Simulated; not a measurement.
Single-point calculation, with input and output: Cu13Ni3 (part 1 of 2)

The run: single-point calculation of Cu13Ni3 (16 atoms in the cell). Method and program: DFT PBE, scalar-relativistic, plane waves, PAW, no spin polarisation.

The structure was built on a prototype by a generator; it need not be a known phase.

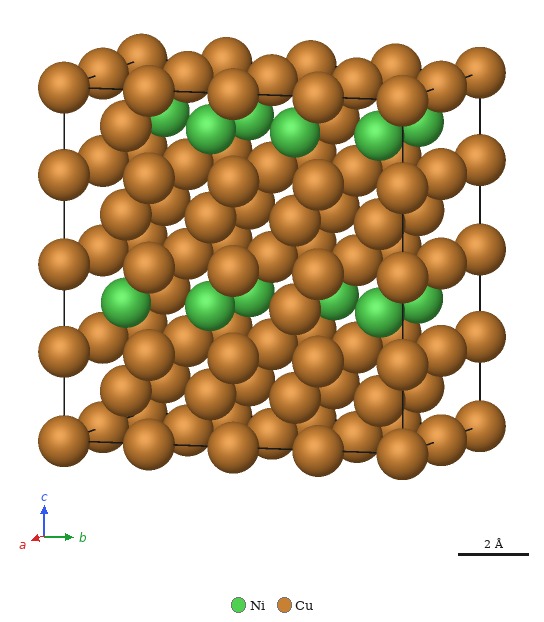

*The structure (spheres-only view of the cell 4 times as large as that of the calculation, set on its symmetry axes, seen slightly off an axis).*

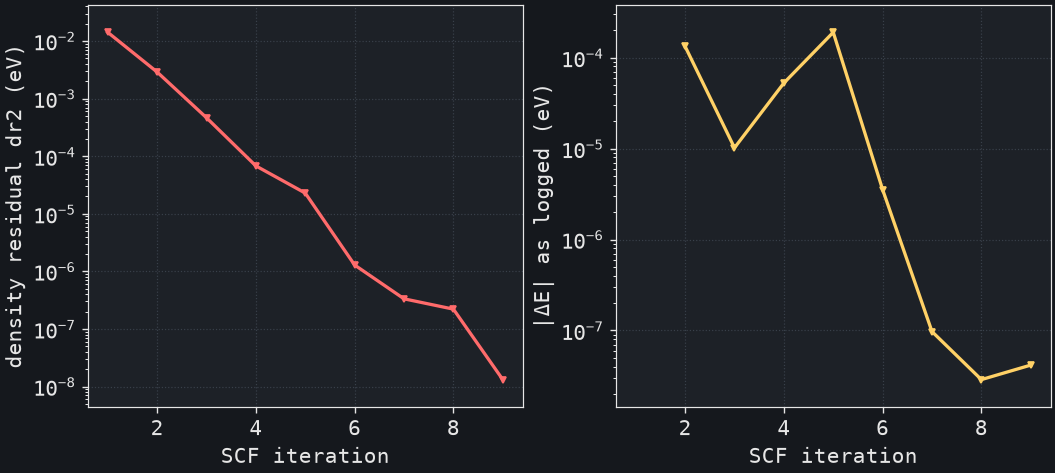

*Convergence of the self-consistent field: density residual dr2 and size of the energy change against the SCF iteration.*

The residual falls at every step.

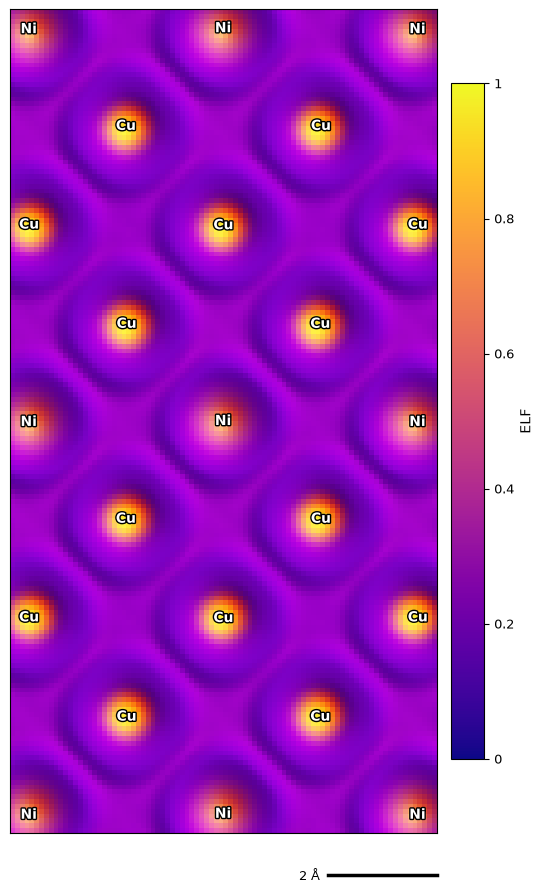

*ELF on the (011) plane of the conventional cell.*

The section cuts through Ni and Cu sites. Cu–Ni (2.52 Å): the ELF is about 0.25 at the midpoint (no localised pair between them). Cu–Cu (2.55 Å): the ELF is about 0.20 at the midpoint; no shared electron pair. Cu–Ni (2.54 Å): the ELF is about 0.25 at the midpoint; no localised pair between them. Cu–Cu (2.56 Å): the ELF is about 0.20 at the midpoint; no shared electron pair. The strong features right at Ni and Cu lie inside the PAW spheres (semicore, d or f shells) and say nothing about bonding. Core electrons are frozen (PAW), so the fields are smoothed inside the atomic spheres.

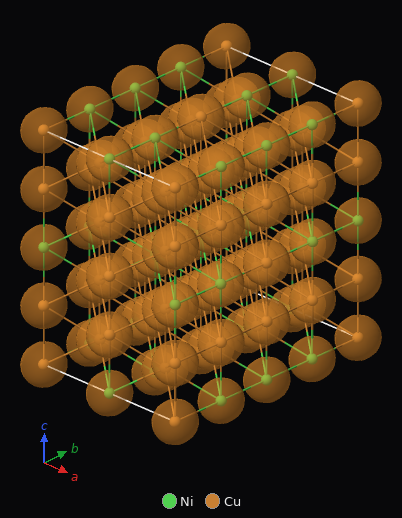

*Isosurface of the valence electron density at 0.6 e/Å³ (orange), seen at an oblique angle. Sticks mark near contacts. The outline is the cell set on symmetry axes.*

At this value the density breaks into separate islands; it holds about 85 % of the electrons treated as valence (semicore included). It is pinched off along the Cu–Ni (2.52 Å), Cu–Cu (2.53 Å), Ni–Ni (2.54 Å) and Cu–Ni (2.57 Å) contacts. On the grid the lowest density along these lines, outside the cores, is 0.29 e/Å³ (Cu–Ni, 2.52 Å), 0.28 e/Å³ (Cu–Cu, 2.53 Å), 0.29 e/Å³ (Ni–Ni, 2.54 Å) and 0.27 e/Å³ (Cu–Ni, 2.57 Å).

These pictures come from the run below.

**Input**
```yaml
crystal:
  lattice:
    - [-3.615831159, 3.5786931623, -3.615831159]
    - [3.615831159, 3.5786931623, 3.615831159]
    - [3.6165632941, -3.5786931623, -3.6165632941]
  atoms:
    - { symbol: Ni, position: [0.2488075022, 0.0011924978, 0.75] }
    - { symbol: Ni, position: [0.0, 0.25, 0.75] }
    - { symbol: Cu, position: [0.5018365304, 0.0027226568, 0.5028989513] }
    - { symbol: Ni, position: [0.7511924978, 0.4988075022, 0.75] }
    - { symbol: Cu, position: [0.2510624209, 0.2501762945, 0.5028989513] }
    - { symbol: Cu, position: [0.5, 0.75, 0.75] }
    - { symbol: Cu, position: [0.0001762945, 0.5010624209, 0.5028989513] }
    - { symbol: Cu, position: [0.7507506647, 0.0007506647, 0.2515013293] }
    - { symbol: Cu, position: [0.5, 0.25, 0.25] }
    - { symbol: Cu, position: [0.7527226568, 0.7518365304, 0.5028989513] }
    - { symbol: Cu, position: [-0.0001762945, -0.0010624209, -0.0028989513] }
    - { symbol: Cu, position: [0.2492493353, 0.4992493353, 0.2484986707] }
    - { symbol: Cu, position: [0.0, 0.75, 0.25] }
    - { symbol: Cu, position: [0.7489375791, 0.2498237055, -0.0028989513] }
    - { symbol: Cu, position: [0.4981634696, 0.4972773432, -0.0028989513] }
    - { symbol: Cu, position: [0.2472773432, 0.7481634696, -0.0028989513] }
basis:
  ecutwfc: 420
kpoints:
  mp_grid: { grid: [8, 8, 8] }
  band_path: { path: [[0.0, 0.0, 0.0], [0.05, 0.0, 0.0]], npoints: 1 }
hamiltonian:
  xc: pbe
scf:
  occupations: { method: gaussian, width: 0.1 }
  n_extra_bands: 11
output:
  forces: true
  stress: true
  eigenvalues: true
  write_density: true
  write_potential: true
  elf: true
  volumetric_format: npy
```

Launch command:
```bash
dft run input.yaml --threads 4 --pin off --max-ram 10240MiB --backend cpu --events-out ev --progress --plain --runs-dir out
```

**Output**
```
scf.n_extra_bands = 11 over 151 filled bands (N_el = 301.0): the run solves 162 bands
Engine: dft, x86_64-unknown-linux-gnu
Pseudopotentials: kind: paw
Pseudopotential: Ni, paw, valence charge 18, recommended cutoff 420 eV (normal), Ni.paw
Pseudopotential: Cu, paw, valence charge 19, recommended cutoff 420 eV (normal), Cu.paw
Functional definition: PBE
  parameter kappa = 0.804
  parameter beta = 0.06672455060314922
  exchange = pbe_x(kappa = kappa, mu = beta*pi^2/3)
  correlation = pbe_c(beta = beta)
Crystal: 16 atoms, lattice volume = 187.193 Å³
Basis set: ecut = 420 eV, 3627 PW (Γ), exchange–correlation on 90×90×90 points (8 copies of the dense FFT grid, shifted against one another)
Bands: 162, of which v1, the nominal top of the filled ones, is band 151 counted from 1 (150 counted from 0)
Symmetry: 8 space group operations
Space group: Fmmm (ITA 69), of the structure as read, at distance tolerance 5.7e-5 Å
k-points: 95 of 512
Non-local potential: Ni, projectors of the file, l = 0: 3, l = 1: 2, l = 2: 3, l = 3: 1
Non-local potential: Cu, projectors of the file, l = 0: 3, l = 1: 2, l = 2: 3, l = 3: 1
PAW form: soft (Blöchl's): semilocal exchange-correlation on the pseudo side does not see the compensation charge
PAW one-centre angular grid: Ni, 590 points (default); XC on 64 Gauss nodes
PAW one-centre angular grid: Cu, 590 points (default); XC on 64 Gauss nodes
Initial density: superposition of atomic densities (neutral atoms: chi_scale 0, normalization atom), corrected by the library's trained network
Initial wavefunctions: pseudopotential atomic-orbital guess
Functional: x = pbe(κ = 0.804, μ = 0.2195149727645171), c = pbe(β = 0.06672455060314922)
SCF iter   1: F=—  HF=-103646.340301 eV  |F-HF|=—  |Δ(HF+E_count)|=         —  Δρ=3.15e-3  dr2=1.42e-2  ethr=1.77e-3  ⟨swp⟩=3.5  Hψ=43874  notcnv=0  defer=4
preconditioner: auto → Kerker (q_TF=auto, 2.953 Å⁻¹)  [metal: Δε(μ)=0.000 eV  Ē_g=5.404 eV  σ=0.100 eV  W_gap=0.00  n_scr=78 (ndim 8)  ℏωp=35.7 eV  f_vac=0.000  D(μ)=7.61/eV (n_scr^D=54)]
SCF iter   2: F=—  HF=-103646.340168 eV  |F-HF|=—  |Δ(HF+E_count)|=   1.33e-4  Δρ=1.27e-3  dr2=2.90e-3  ethr=4.70e-6  ⟨swp⟩=2.0  Hψ=33699  notcnv=0  defer=59
SCF iter   3: F=—  HF=-103646.340158 eV  |F-HF|=—  |Δ(HF+E_count)|=   1.02e-5  Δρ=4.27e-4  dr2=4.66e-4  ethr=9.65e-7  ⟨swp⟩=1.1  Hψ=15093  notcnv=0  defer=59
SCF iter   4: F=—  HF=-103646.340105 eV  |F-HF|=—  |Δ(HF+E_count)|=   5.26e-5  Δρ=1.57e-4  dr2=6.79e-5  ethr=1.55e-7  ⟨swp⟩=2.1  Hψ=21321  notcnv=0  defer=59
SCF iter   5: F=—  HF=-103646.340295 eV  |F-HF|=—  |Δ(HF+E_count)|=   1.90e-4  Δρ=1.00e-4  dr2=2.29e-5  ethr=2.25e-8  ⟨swp⟩=2.0  Hψ=23587  notcnv=0  defer=59
SCF iter   6: F=—  HF=-103646.340292 eV  |F-HF|=—  |Δ(HF+E_count)|=   3.54e-6  Δρ=2.76e-5  dr2=1.29e-6  ethr=7.59e-9  ⟨swp⟩=2.0  Hψ=23015  notcnv=0  defer=59
SCF iter   7: F=—  HF=-103646.340292 eV  |F-HF|=—  |Δ(HF+E_count)|=   9.72e-8  Δρ=1.26e-5  dr2=3.34e-7  ethr=4.29e-10  ⟨swp⟩=2.0  Hψ=25658  notcnv=0  defer=59
SCF iter   8: F=—  HF=-103646.340292 eV  |F-HF|=—  |Δ(HF+E_count)|=   2.88e-8  Δρ=1.27e-5  dr2=2.21e-7  ethr=3.32e-11  ⟨swp⟩=11.8  Hψ=113950  notcnv=0
SCF iter   9: F=-103646.340292 eV  HF=-103646.340292 eV  |F-HF|=1.20e-8  |Δ(HF+E_count)|=   4.16e-8  Δρ=2.87e-6  dr2=1.32e-8  ethr=3.32e-11  ⟨swp⟩=6.4  Hψ=103606  notcnv=0
SCF 1 converged in 9 iterations: F = -103646.340292 eV  dr2 = 1.32e-8
  greatest PAW one-centre occupation: 1.001 electrons in one spin orbital (limit 2), on the Ni atom at site 3 (counted from 0), in its partial waves of l = 1
NSCF: frozen V_eff on 2 k-points
SCF converged after 9 iterations
Free energy (F): -103646.340292 eV
Harris-Foulkes:  -103646.340292 eV  (|F-HF|=1.20e-8)
Internal energy: -103646.302101 eV  (E = F + TS)
E sigma→0 (E₀):  -103646.321196 eV
Entropy (-TS):   -0.038191 eV (-2.387 meV/atom)
Fermi energy:    16.743322 eV
--- Per-component energies (eV) ---
  E_band       = -5547.699129
  E_kinetic    = 4747.971660
  E_local      = -63140.705824  (includes V_loc(G=0)·N_el)
  E_nonlocal   = 6979.445842
  E_hartree    = 27576.481483
  E_xc         = -1417.893171
  E_vxc        = -1829.462751  (∫ρ·V_xc dr)
  E_paw        = -26511.024227  (= ΣΔE_a)
  E_vpaw       = -7457.933617  (= ΣTr[D̂ρ^β])
  E_aug_tail   = 0.005053  (compensation charges beyond the density's cutoff)
  E_ewald      = -51880.582917
  E_smearing   = -0.038191  (= −TS)
  E_closure    = -0.000000  (closes the sum)
  Σ components = -103646.340292   (vs F -103646.340292, Δ=0.00e0)
--- Forces (eV/Å), atoms counted from 1 ---
  atom   1  Ni     0.00068814    -0.00000000     0.00068814
  atom   2  Ni     0.00000000     0.00000000     0.00000000
  atom   3  Cu    -0.00016129    -0.00050058     0.00023200
  atom   4  Ni    -0.00068814     0.00000000    -0.00068814
  atom   5  Cu    -0.00023200     0.00050058     0.00016129
  atom   6  Cu     0.00000000     0.00000000    -0.00000000
  atom   7  Cu    -0.00016129     0.00050058     0.00023200
  atom   8  Cu     0.00020201    -0.00000000    -0.00020201
  atom   9  Cu     0.00000000     0.00000000    -0.00000000
  atom  10  Cu    -0.00023200    -0.00050058     0.00016129
  atom  11  Cu     0.00016129    -0.00050058    -0.00023200
  atom  12  Cu    -0.00020201     0.00000000     0.00020201
  atom  13  Cu     0.00000000     0.00000000     0.00000000
  atom  14  Cu     0.00023200    -0.00050058    -0.00016129
  atom  15  Cu     0.00016129     0.00050058    -0.00023200
  atom  16  Cu     0.00023200     0.00050058    -0.00016129
  max |Σ_I F_I| component: 1.95e-18 eV/Å
--- Stress (GPa, compression-positive) ---
       -0.004251      -0.000000       0.001869
       -0.000000       0.001123       0.000000
        0.001869       0.000000      -0.004251
  P = ⅓ Tr σ = -0.0025 GPa (-0.025 kbar)
--- Band table (eV; the first three rows and the last of 95) ---
```

The run behind this (16 atoms in its input) needed 69 s of wall time on 4 threads of Intel Xeon Platinum 8259CL (Skylake/Cascade Lake), with a peak memory of 2.5 GiB. The host was shared, so the time is rough. The program was a development build.
